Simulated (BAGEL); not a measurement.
# HF/def2-SVP (density fitting with qzvpp-jkfit) run of SiNH3ClF (SMILES N[SiH](F)Cl)

Aim: the vertical singlet–triplet gap of SiNH3ClF at HF/def2-SVP (density fitting with qzvpp-jkfit), from 2 runs. 

The calculation is run with BAGEL 1.2.2.

1 further run of the same task is left out (it didn't finish).

### Step 1. The system as given

The species is SiNH3ClF (7 atoms), meant as a singlet with charge 0. As SMILES, `N[SiH](F)Cl`. Geometry: relaxed at PBE0-D4/def2-TZVP. This is one conformer, not always the lowest.

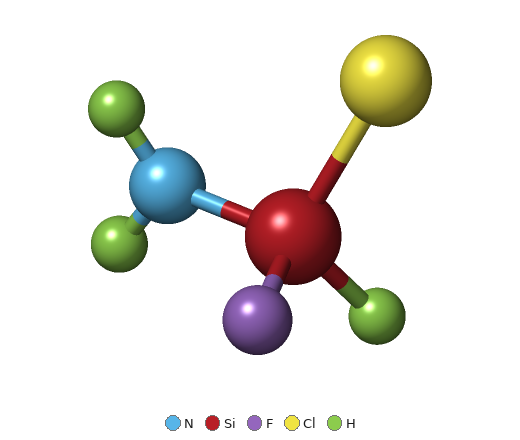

The structure, seen from a chosen angle (nitrogen blue, silicon red, fluorine purple, chlorine yellow, hydrogen green).

### Step 2. The energy at HF/def2-SVP (density fitting with qzvpp-jkfit)

input.json

```json
{ "bagel": [

{
  "title": "molecule",
  "basis": "svp",
  "df_basis": "qzvpp-jkfit",
  "angstrom": "true",
  "geometry": [
    { "atom": "N", "xyz": [   -0.717200,   -0.734700,   -0.309900 ] },
    { "atom": "Si", "xyz": [    0.501500,    0.342900,    0.130400 ] },
    { "atom": "F", "xyz": [    0.745100,    0.460300,    1.700700 ] },
    { "atom": "Cl", "xyz": [   -0.054300,    2.205200,   -0.486900 ] },
    { "atom": "H", "xyz": [   -1.691000,   -0.482900,   -0.285700 ] },
    { "atom": "H", "xyz": [   -0.573900,   -1.730700,   -0.293500 ] },
    { "atom": "H", "xyz": [    1.789800,   -0.060200,   -0.455100 ] }
  ]
},
{ "title": "hf", "charge": 0 },
{ "title": "print", "file": "orbitals.molden", "orbitals": "true" }

]}
```

Started as:

```console
$ BAGEL_NUM_THREADS=1 BAGEL input.json > input.out
```

What it wrote:

```text
* using 1 threads per process

  ===============================================================
  ===============================================================

  *** Geometry ***

  { "atom" : "N", "xyz" : [     -1.355312,     -1.388382,     -0.585626 ] },
  { "atom" : "Si", "xyz" : [      0.947698,      0.647987,      0.246420 ] },
  { "atom" : "F", "xyz" : [      1.408035,      0.869841,      3.213857 ] },
  { "atom" : "Cl", "xyz" : [     -0.102612,      4.167224,     -0.920108 ] },
  { "atom" : "H", "xyz" : [     -3.195527,     -0.912549,     -0.539895 ] },
  { "atom" : "H", "xyz" : [     -1.084514,     -3.270549,     -0.554635 ] },
  { "atom" : "H", "xyz" : [      3.382232,     -0.113762,     -0.860014 ] },

  Number of auxiliary basis functions:      464

  Since a DF basis is specified, we compute 2- and 3-index integrals:
    o Being stored without compression. Storage requirement is 0.023 GB

  Number of basis functions:       79
  Number of electrons      :       50

    * METHOD: MOLECULE                             0.19

  *** RHF ***

  === Nuclear Repulsion ===
   228.9084538153

      * DIIS with orbital gradients will be used.

  === RHF iteration (svp) ===
      0       -903.65275595          0.02052538           0.07
      1       -903.79657134          0.01202337           0.07
      2       -903.85744195          0.00113006           0.07
      3       -903.85824297          0.00039945           0.07
      4       -903.85832446          0.00007283           0.07
      5       -903.85832769          0.00001916           0.07
      6       -903.85832797          0.00000671           0.07
      7       -903.85832802          0.00000136           0.07
      8       -903.85832802          0.00000032           0.07
      9       -903.85832802          0.00000011           0.07
     10       -903.85832802          0.00000004           0.07
     11       -903.85832802          0.00000001           0.07
     12       -903.85832802          0.00000000           0.07
    * SCF iteration converged.

    * Permanent dipole moment:
           (    0.382402,     0.943232,     0.341749) a.u.

    * METHOD: HF                                   1.07

    * METHOD: PRINT                                0.01

  ===============================================================
```

Run time: 1.4 s. Hardware: 1 thread of Arm Neoverse V2, shared host; peak memory 0.11 GiB.

### Step 3. The triplet

hf.json

```json
{ "bagel" : [

{
  "title" : "molecule",
  "basis" : "svp",
  "df_basis" : "qzvpp-jkfit",
  "angstrom" : "true",
  "geometry" : [
    { "atom" : "N", "xyz" : [   -0.717200,   -0.734700,   -0.309900 ] },
    { "atom" : "Si", "xyz" : [    0.501500,    0.342900,    0.130400 ] },
    { "atom" : "F", "xyz" : [    0.745100,    0.460300,    1.700700 ] },
    { "atom" : "Cl", "xyz" : [   -0.054300,    2.205200,   -0.486900 ] },
    { "atom" : "H", "xyz" : [   -1.691000,   -0.482900,   -0.285700 ] },
    { "atom" : "H", "xyz" : [   -0.573900,   -1.730700,   -0.293500 ] },
    { "atom" : "H", "xyz" : [    1.789800,   -0.060200,   -0.455100 ] }
  ]
},
{
  "title" : "uhf",
  "nopen" : 2
},
{
  "title" : "print",
  "file" : "orbitals.molden",
  "orbitals" : "true"
}

]}
```

Started as:

```console
$ BAGEL_NUM_THREADS=1 BAGEL hf.json > hf.out
```

What it wrote:

```text
* using 1 threads per process

  ===============================================================
  ===============================================================

  *** Geometry ***

  { "atom" : "N", "xyz" : [     -1.355312,     -1.388382,     -0.585626 ] },
  { "atom" : "Si", "xyz" : [      0.947698,      0.647987,      0.246420 ] },
  { "atom" : "F", "xyz" : [      1.408035,      0.869841,      3.213857 ] },
  { "atom" : "Cl", "xyz" : [     -0.102612,      4.167224,     -0.920108 ] },
  { "atom" : "H", "xyz" : [     -3.195527,     -0.912549,     -0.539895 ] },
  { "atom" : "H", "xyz" : [     -1.084514,     -3.270549,     -0.554635 ] },
  { "atom" : "H", "xyz" : [      3.382232,     -0.113762,     -0.860014 ] },

  Number of auxiliary basis functions:      464

  Since a DF basis is specified, we compute 2- and 3-index integrals:
    o Being stored without compression. Storage requirement is 0.023 GB

  Number of basis functions:       79
  Number of electrons      :       50

    * METHOD: MOLECULE                             0.19

  *** Open-shell HF ***

  === Nuclear Repulsion ===
   228.9084538153

      * DIIS with orbital gradients will be used.

  === UHF iteration (svp) ===
      0       -903.17161709          0.04439228           0.14
      1       -903.31022032          0.04336672           0.14
      2       -903.44766092          0.02699919           0.14
      3       -903.57345255          0.00595889           0.14
      4       -903.59566556          0.00292922           0.14
      5       -903.60349669          0.00152643           0.14
      6       -903.60509758          0.00074984           0.14
      7       -903.60570981          0.00041294           0.14
      8       -903.60584256          0.00024527           0.14
      9       -903.60590229          0.00009390           0.14
     10       -903.60591224          0.00004875           0.14
     11       -903.60591564          0.00003543           0.14
     12       -903.60591878          0.00002688           0.14
     13       -903.60592094          0.00002003           0.14
     14       -903.60592286          0.00001091           0.14
     15       -903.60592329          0.00000591           0.14
     16       -903.60592341          0.00000284           0.14
     17       -903.60592343          0.00000100           0.14
     18       -903.60592343          0.00000045           0.14
     19       -903.60592343          0.00000029           0.14
     20       -903.60592343          0.00000018           0.14
     21       -903.60592343          0.00000013           0.14
     22       -903.60592343          0.00000009           0.14
     23       -903.60592343          0.00000008           0.14
     24       -903.60592343          0.00000005           0.14
     25       -903.60592343          0.00000002           0.14
     26       -903.60592343          0.00000001           0.14
     27       -903.60592343          0.00000001           0.14
    * SCF iteration converged.

    * S^2 (UHF) is 2.0069

    * Permanent dipole moment:
           (   -0.221643,    -0.127213,     0.485146) a.u.

    * METHOD: UHF                                  4.10

    * METHOD: PRINT                                0.01

  ===============================================================
```

Run time: 4.5 s. Hardware: 1 thread of Arm Neoverse V2, shared host; peak memory 0.11 GiB.

### Step 4. Outcome

Level: HF/def2-SVP (density fitting with qzvpp-jkfit).

| quantity | value |
| --- | --- |
| singlet: total energy | -903.85833 Eh |
| singlet: dipole moment | 2.73 D |
| singlet: HOMO energy | -11.96 eV |
| singlet: LUMO energy | 4.43 eV |
| singlet: HOMO–LUMO gap | 16.39 eV |
| triplet: total energy | -903.60592 Eh |
| triplet: dipole moment | 1.39 D |
| triplet: ⟨S²⟩ | 2.007 |
| vertical energy of the triplet above the singlet | 6.868 eV |

**Reading.** At this shape the triplet lies 6.87 eV (158 kcal/mol) above the singlet.
